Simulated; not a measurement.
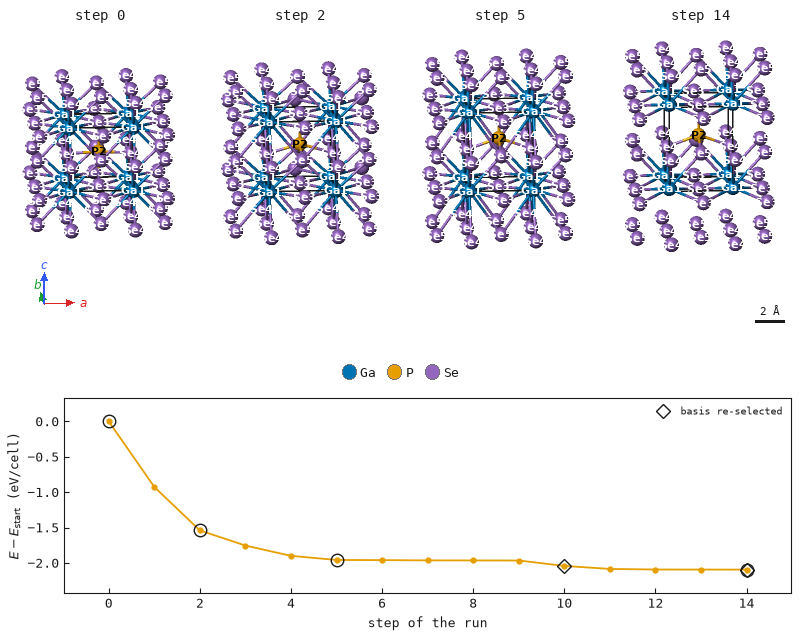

Frames of a relaxation of solid GaPSe3 (built on the tetragonal perovskite type) (coarse preliminary run), marked on the history of the run. A ball-and-stick model of the cell of the calculation, seen from a free direction.

Case: tetragonal perovskite type (P4mm, No. 99).

Theory: DFT PBE, scalar-relativistic, plane waves, PAW.

Input
```yaml
crystal:
  lattice:
    - [4.5800763951, 0.0, 0.0]
    - [0.0, 4.5800763951, 0.0]
    - [0.0, 0.0, 4.6374708362]
  atoms:
    - { symbol: Ga, position: [0.0, 0.0, 0.0] }
    - { symbol: P, position: [0.5, 0.5, 0.515] }
    - { symbol: Se, position: [0.5, 0.5, 0.975] }
    - { symbol: Se, position: [0.0, 0.5, 0.485] }
    - { symbol: Se, position: [0.5, 0.0, 0.485] }
basis:
  ecutwfc: 420
kpoints:
  mp_grid: { grid: [4, 4, 4] }
hamiltonian:
  xc: pbe
scf:
  occupations: { method: gaussian, width: 0.1 }
  lower_state_search: "off"
output:
  forces: true
  stress: true
  eigenvalues: true
relax:
  adjacent_minimum: "off"
  f_tol: 0.04
  max_steps: 70
  cell: { stress_tol: 0.4 }
```

Command:
```bash
dft run input.yaml --threads 1 --pin off --max-ram 2560MiB --backend cpu --events-out ev --progress --plain --runs-dir out
```

Question: Describe the path.

Answer: After 12 accepted moves (14 points after the start) the energy has fallen by 2.094 eV per cell of the calculation. The largest force component goes from 1.2 to 0.032 eV/Å. The pressure goes from 15.57 to −0.04 GPa. The SCF was repeated twice at an unchanged geometry on a basis and grid sized afresh for the cell, which shifted the energy by 76.6 meV per cell of the calculation at most. The largest move relative to the cell is that of P2, 0.42 Å along +c. Largest moves by element: P 0.42 Å, Ga 0.22 Å, Se 0.22 Å. Cell: a = b 4.580 → 4.566 Å (−0.3 %), c 4.637 → 6.152 Å (+32.6 %). Volume +31.8 %. Among the contacts that change: P2–Se3 2.504 → 3.950 Å, Ga1–Se4 3.309 → 4.271 Å, Se3–Se4 3.292 → 3.867 Å, Se3–Se4 (another image) 3.226 → 3.794 Å. Near contacts open, among them: P2–Se3 (2.50 → 3.95 Å). Bond angles that change, for instance: Se4–P2–Se4 173.0° → 140.1°, P2–Se4–P2 173.0° → 140.1°, Se3–P2–Se4 93.5° → 109.9°. The space group stays P4mm (No. 99). Energy changes below include the shifts from bases selected anew. From step 0 to 2: P2 moves most (0.29 Å), volume +19.0 %, energy −1.540 eV per cell of the calculation. From step 2 to 5: Se3 moves most (0.24 Å), volume +5.1 %, energy −0.417 eV per cell of the calculation. From step 5 to 14: Se3 moves most (0.17 Å), volume +5.4 %, energy −0.137 eV per cell of the calculation.

The PBE cell relaxation behind this (5 atoms in its input) took 77 s on one thread of Intel Xeon Platinum 8488C (Sapphire Rapids), with a peak memory of 0.47 GiB. The host was shared, so the time is rough. The program was a development build.
